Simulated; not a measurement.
The calculation's input:

```
crystal:
  periodic: [false, false, false]
  atoms:
    - {symbol: Al, position_ang: [-0.199753, 0.022075, -0.239792]}
    - {symbol: H, position_ang: [0.654727, 0.792723, -1.593956]}
    - {symbol: C, position_ang: [0.975280, -1.016100, 0.902595]}
    - {symbol: O, position_ang: [-1.759840, -0.455228, -0.738364]}
    - {symbol: H, position_ang: [0.252150, 1.594331, -0.987127]}
    - {symbol: O, position_ang: [-0.313889, 1.854593, 0.053120]}
    - {symbol: H, position_ang: [1.891380, -0.466711, 1.136578]}
    - {symbol: H, position_ang: [0.489677, -1.266757, 1.850977]}
    - {symbol: H, position_ang: [1.271178, -1.958375, 0.431658]}
    - {symbol: H, position_ang: [-2.083125, -1.352666, -0.715864]}
    - {symbol: H, position_ang: [-1.177785, 2.252213, -0.099925]}
basis:
  gaussian: {orbitals: def2-TZVPP}
hamiltonian: {xc: pbe0, dispersion: d4}
output: {orbitals: {seedname: orbitals}}
```

Command:

```sh
dft run in.yaml --threads 4 --pin off --events-out ev --progress --plain --max-ram 9574MiB
```

A transition-state structure; geometry: PBE0-D4/def2-TZVP.

Method: RKS PBE0-D4/def2-TZVPP.

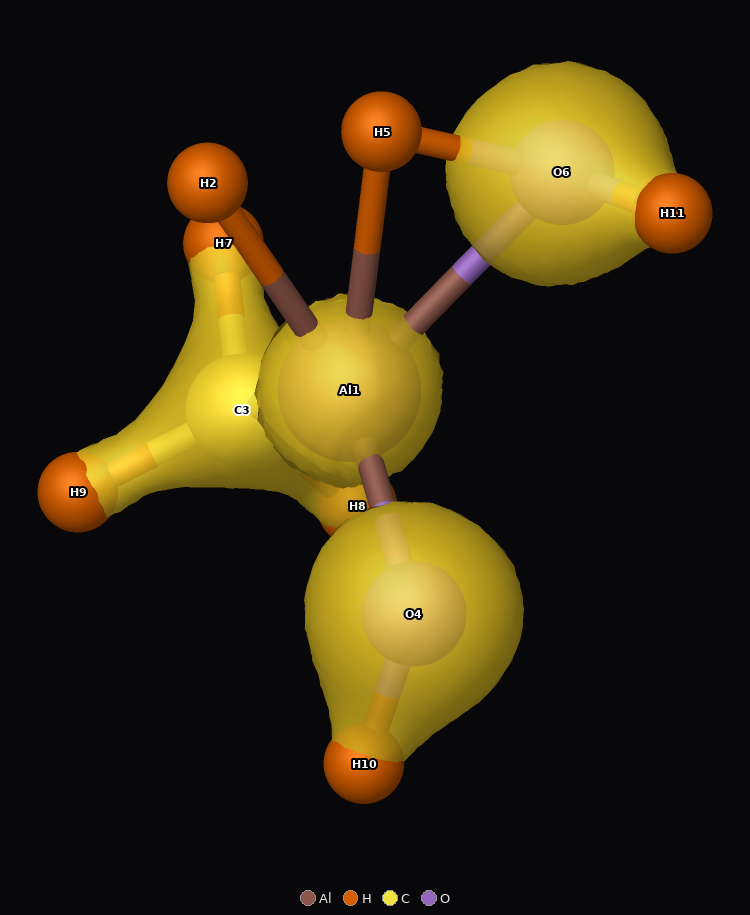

CH7AlO2. Isosurface of the total electron density at 1.5 e/Å³ (yellow), seen at an oblique angle.

Question: What does this surface tell about the bonding?

Answer: At this value the surface falls into five separate pieces. It bridges the sampled O–H (0.95 Å) contacts, where the density stays above the isovalue. It is pinched off along the sampled Al–O (1.71 Å), C–Al (1.94 Å) and Al–O (1.86 Å) contacts. On the grid the lowest density along these lines, outside the cores, is 0.77 e/Å³ (Al–O, 1.71 Å), 0.64 e/Å³ (C–Al, 1.94 Å), 2.5 e/Å³ (O–H, 0.95 Å) and 0.53 e/Å³ (Al–O, 1.86 Å).

Time and hardware: a run of the PBE0-D4/def2-TZVPP calculation behind this (11 atoms in its input) took 2.2 s (wall time) on 4 threads of Arm Neoverse V1. The host was shared with other jobs. The program was a development build.
